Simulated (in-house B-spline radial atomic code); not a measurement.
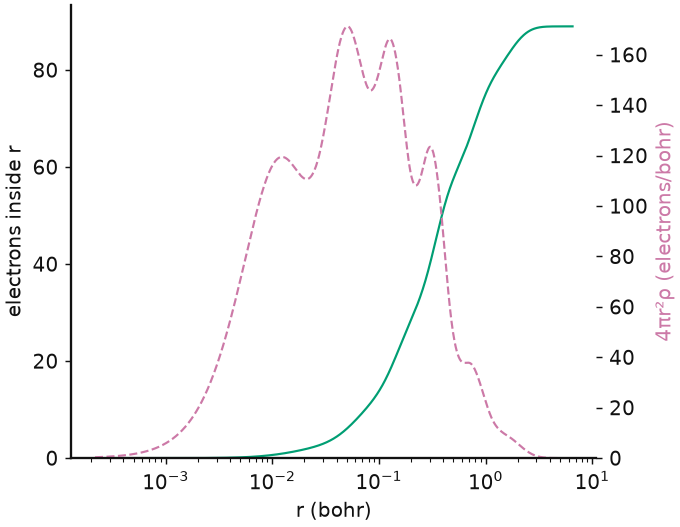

System: the U³⁺ ion, configuration [Rn] 5f3. Level of theory: non-relativistic Hartree-Fock, average of configuration, point nucleus, basis-set limit. Computed with an in-house B-spline radial code.

The plot shows the number of electrons inside radius r (solid) and the radial density 4πr²ρ (dashed).

Q: Describe it and give its main numbers.

Answer: The count levels off at 89 electrons. Half of them lie within 0.338 bohr, 90 % within 1.32 bohr and 99 % within 2.60 bohr. The radial density has minima at 0.021, 0.083, 0.22 and 0.64 bohr, where the count stands at 1.9, 11.4, 30.9 and 63.3; these part the shells that the density resolves.

The calculation behind this took 0.12 s (wall time) on one thread (processor not recorded).
